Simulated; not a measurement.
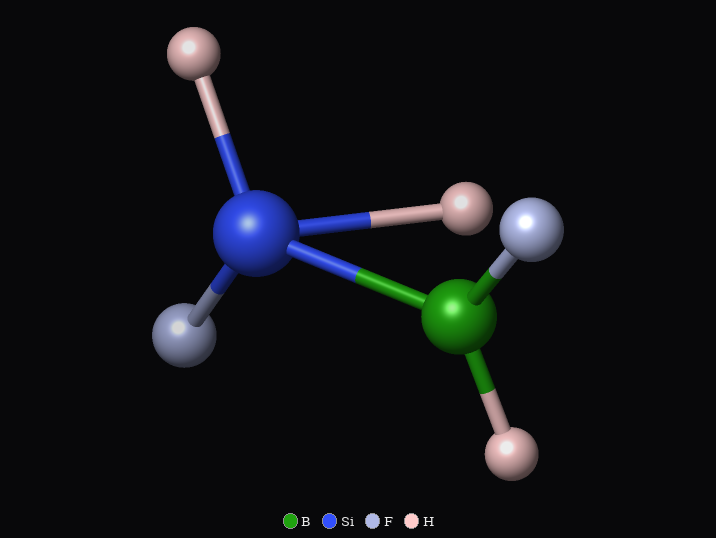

The computed structure is the end point of a PBE0-D4/def2-TZVP optimisation. No frequency run is at hand to confirm it as a minimum. Method: RKS PBE0-D4/def2-TZVPP.

Computed properties:

The species is BF2H3Si.
- HOMO energy (Kohn–Sham orbital): −7.70 eV
- LUMO energy (Kohn–Sham orbital): −1.42 eV
- HOMO–LUMO gap: 6.29 eV
- dispersion correction: −8.5 kJ/mol

The PBE0-D4/def2-TZVPP run behind this (7 atoms in its input) needed 0.75 s of wall time on 2 threads of AMD EPYC 9R45. The host was shared with other jobs. The program was a development build.
